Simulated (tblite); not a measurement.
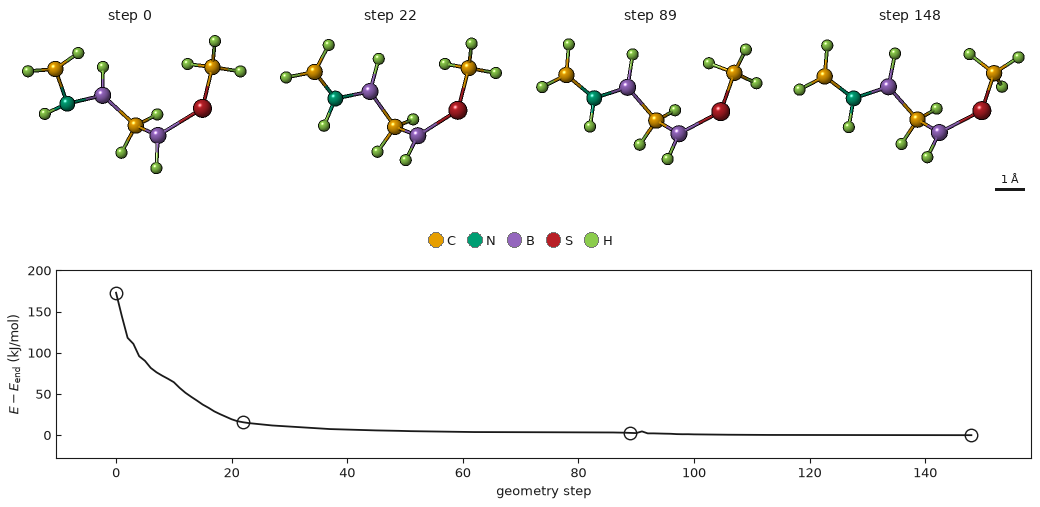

Frames of a relaxation of C3H10B2NS (multiplicity 2), marked on the history of the run. The picture is a ball-and-stick view, seen at a tilt.

The calculation used GFN2-xTB geometry optimisation, gas phase (tblite 0.8.0). 

Describe the path.

Answer. After 148 geometry steps the energy has fallen by 173.0 kJ/mol. The atom that moves furthest after the best rigid fit is an H atom (1.33 Å). Largest moves by element: H 1.33 Å, C 0.48 Å, B 0.45 Å, N 0.28 Å, S 0.09 Å. Among the contacts that change: B–N 1.533 → 1.409 Å, B–S 1.879 → 1.767 Å, C–N 1.435 → 1.351 Å, C–H 1.122 → 1.085 Å. Among the angles between lasting bonds that change: C–N–B 109.9° → 129.1°, B–N–H 109.0° → 117.6°, B–C–B 112.6° → 104.5°. Among other motions, groups turn about C–S by about 50°, B–C by about 25°. From step 0 to 22: H atoms move most (0.96 Å), energy −157.4 kJ/mol. From step 22 to 89: an H atom moves most (0.81 Å), energy −12.9 kJ/mol. From step 89 to 148: an H atom moves most (0.59 Å), energy −2.78 kJ/mol.

| step | E − E(0), kJ/mol |
| --- | --- |
| 0 | 0.00 |
| 1 | -28.37 |
| 2 | -54.79 |
| 3 | -62.10 |
| 4 | -77.13 |
| 5 | -82.72 |
| 6 | -91.32 |
| 7 | -96.67 |
| 8 | -100.82 |
| 9 | -104.59 |
| 10 | -108.69 |
| 17 | -144.13 |
| 25 | -159.82 |
| 32 | -163.38 |
| 39 | -166.07 |
| 46 | -167.34 |
| 54 | -168.42 |
| 61 | -169.19 |
| 68 | -169.34 |
| 75 | -169.49 |
| 83 | -169.59 |
| 90 | -170.51 |
| 97 | -171.74 |
| 104 | -172.38 |
| 112 | -172.72 |
| 119 | -172.80 |
| 126 | -172.85 |
| 133 | -172.96 |
| 141 | -173.00 |
| 148 | -173.03 |

The GFN2-xTB geometry optimisation behind this (17 atoms in its input) took 3 s (wall time) on one thread of AMD EPYC, with a peak memory of 0.18 GiB. The host was shared with other jobs.
